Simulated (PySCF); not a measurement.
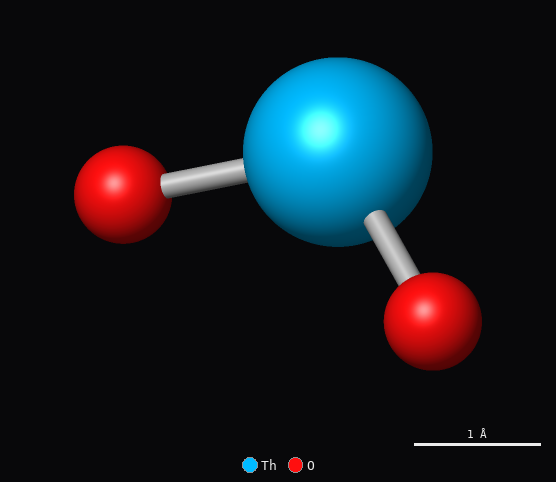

Charge 0, singlet.

> Give the formula.

ThO2, 3 atoms: 1 thorium and 2 oxygen.

> Give the symmetry (Schoenflies symbol).

C2v.

> Count the bonded pairs by element.

2 O–Th. Sticks follow a distance rule.

More results for the same structure follow; atom numbers are the same in all pictures, views and colours differ. Computed geometry: PBE/RSC97/def2-TZVP with core potentials optimisation.

Shape

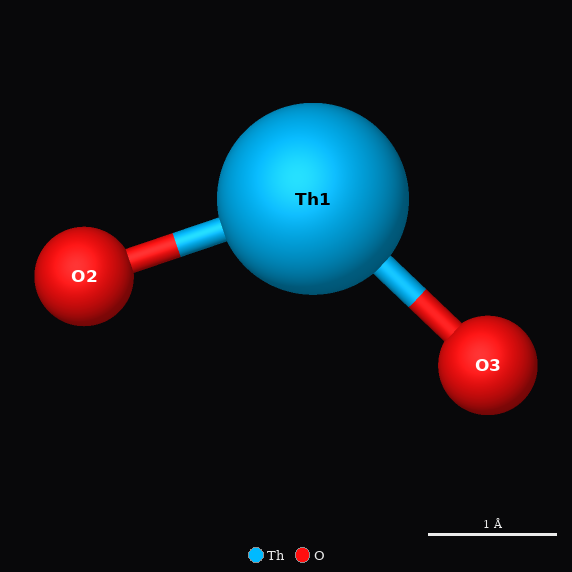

Atoms carry their numbers in the input.

List the bonds and their lengths.

| bond | length (Å) |
| --- | --- |
| Th1–O2 | 1.902 |
| Th1–O3 | 1.902 |

Dipole moment

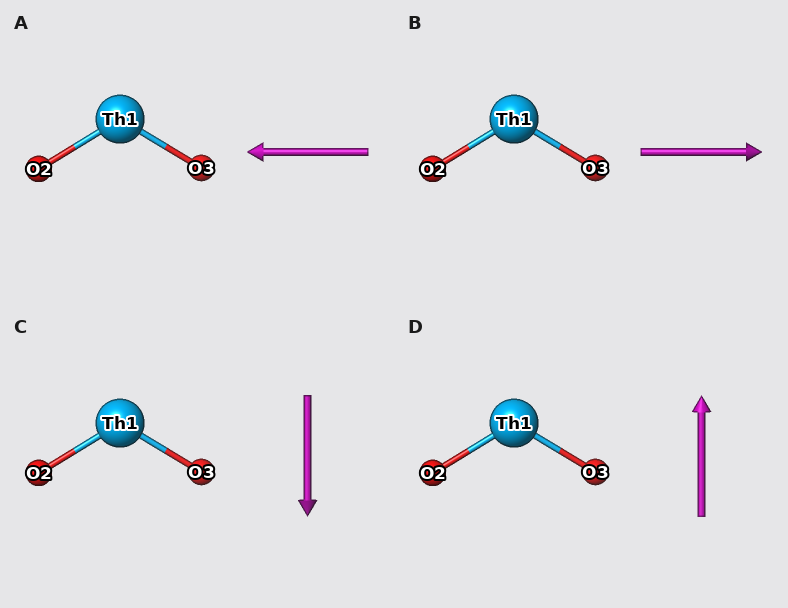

The same molecule four times, each with an arrow. Method: RKS-based PBE, Th Stuttgart RSC 1997 with ECP60, O def2-TZVP; scalar-relativistic core potentials; density fitting (PySCF 2.14.0).

> Which arrow points along the dipole moment, from the negative to the positive end?

D. The dipole moment is 6.36 D; it points from the side of O2, O3 to the side of Th1 (the outermost atoms at the two ends).

Electronic properties

Properties computed with RKS-based PBE, Th Stuttgart RSC 1997 with ECP60, O def2-TZVP; scalar-relativistic core potentials; density fitting (PySCF 2.14.0).

> Estimate the ideal-gas entropy at 298 K (rigid rotor, harmonic).

286.1 J/(mol K).

> Give the harmonic zero-point energy at this level.

10.3 kJ/mol.

> Give the LUMO energy (Kohn–Sham orbital) at this level.

−2.93 eV.

> Give the HOMO energy (Kohn–Sham orbital) at this level.

−5.21 eV.

Vibrations

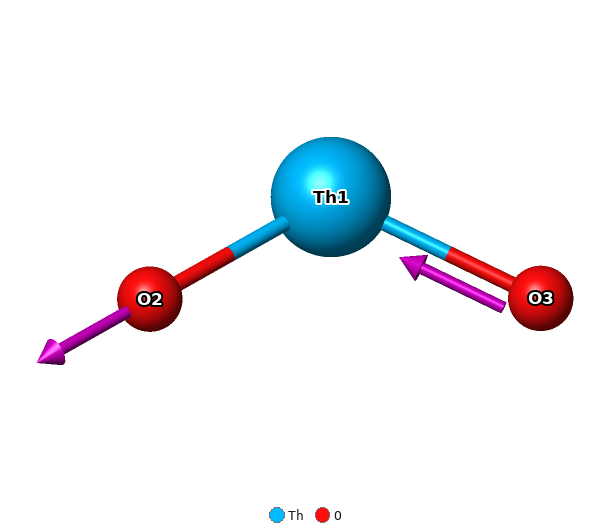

The arrows show one normal mode. Harmonic vibrations computed with RKS-based PBE, Th Stuttgart RSC 1997 with ECP60, O def2-TZVP; scalar-relativistic core potentials; density fitting (PySCF 2.14.0) at a stationary point of the same level.

> Describe the motion.

Mostly out-of-phase stretching of 2 Th–O bonds.

> Estimate its harmonic wavenumber.

758 cm⁻¹, infrared intensity 312 km/mol; it is mode 2 of 3 counted from the lowest.

Charges

The questions are on atomic polar tensor charges. Properties computed with RKS-based PBE, Th Stuttgart RSC 1997 with ECP60, O def2-TZVP; scalar-relativistic core potentials; density fitting (PySCF 2.14.0).

Give the atomic polar tensor charges atom by atom.

```
atom  value (e)
 Th1       1.99
  O2      −0.99
  O3      −0.99
```

The search tried a few shapes and spins; others may lie lower.

Timing: the PySCF run behind this (3 atoms in its input) took 43 s on 4 threads of Arm Neoverse V2. The host was shared, so the time is rough.
